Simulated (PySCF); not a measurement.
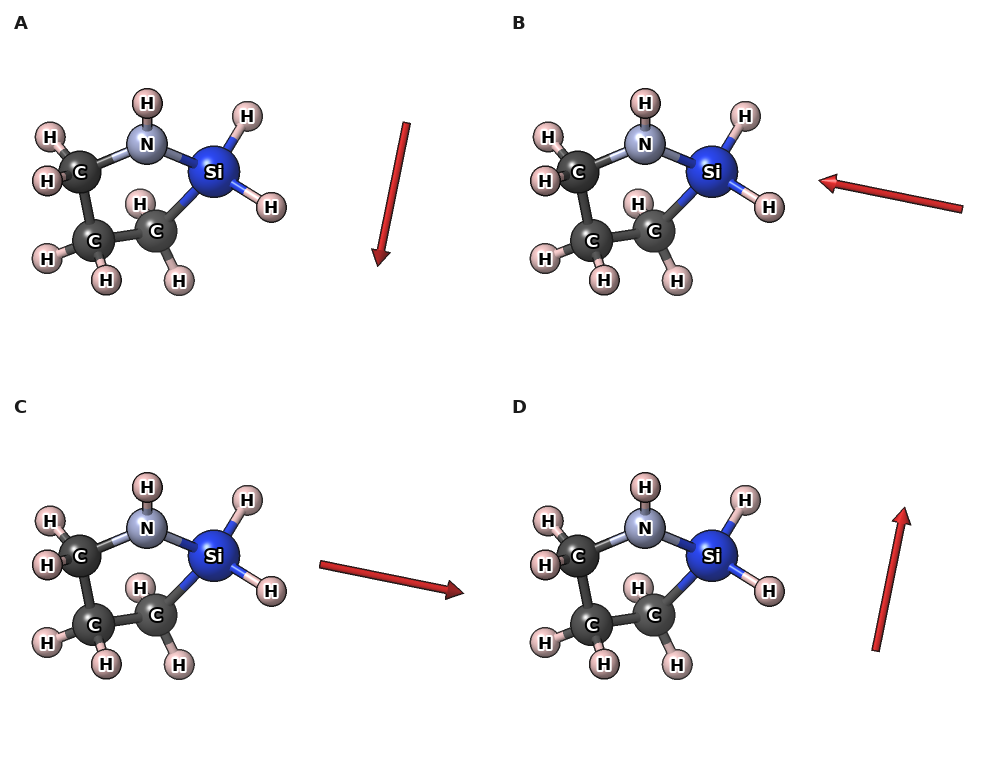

The same molecule four times, each with an arrow. The geometry was computed by an optimisation with PBE0-D3(BJ)/def2-SVP. No frequency run is at hand to confirm it as a minimum. Properties computed with LC-wPBE/pcSseg-1, gas phase (PySCF 2.14.0).

Which arrow points along the dipole moment, from the negative to the positive end?

Answer. B. The dipole moment is 0.94 D.

The LC-wPBE/pcSseg-1 NMR shielding run behind this (14 atoms in its input) took 19 s of wall time on one thread of Arm Neoverse V2, with a peak memory of 0.65 GiB. The host was shared, so the time is rough.
